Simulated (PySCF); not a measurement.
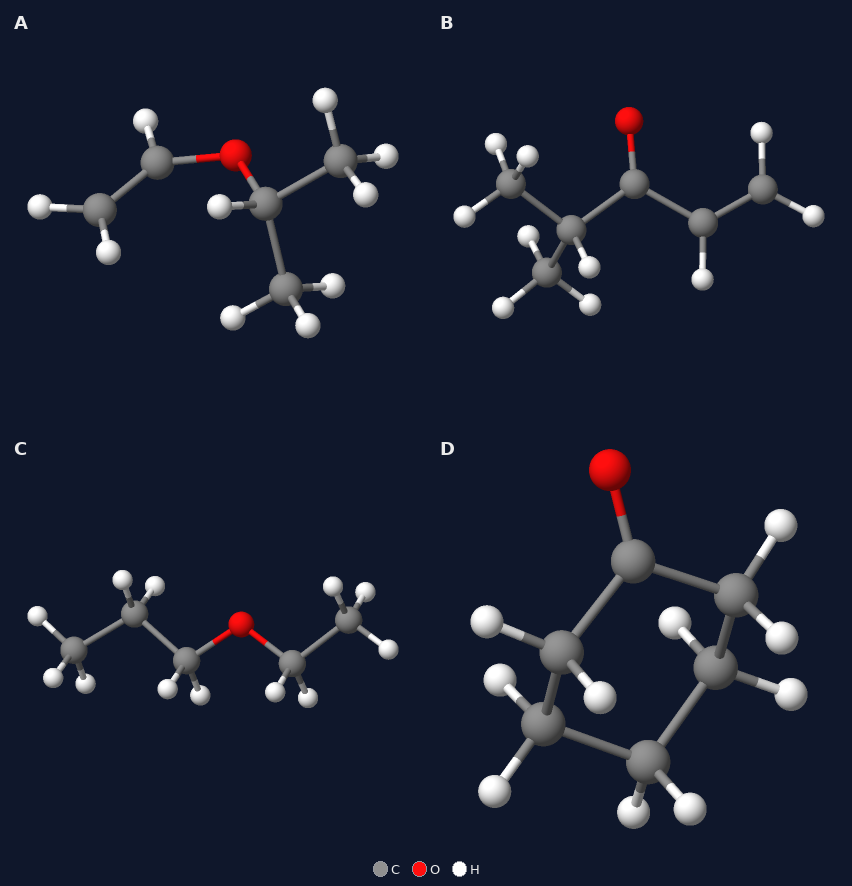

(Drawn from a calculation with PySCF.)

Which panel belongs to which SMILES?
(1) C=CC(=O)C(C)C
(2) C=COC(C)C
(3) CCCOCC
(4) O=C1CCCCC1

Answer. A is (2), B is (1), C is (3), D is (4).

Timing: 4 timed runs behind this (inputs of 16 to 18 atoms) needed 60 to 78 s of wall time each, on one thread (processor not recorded).
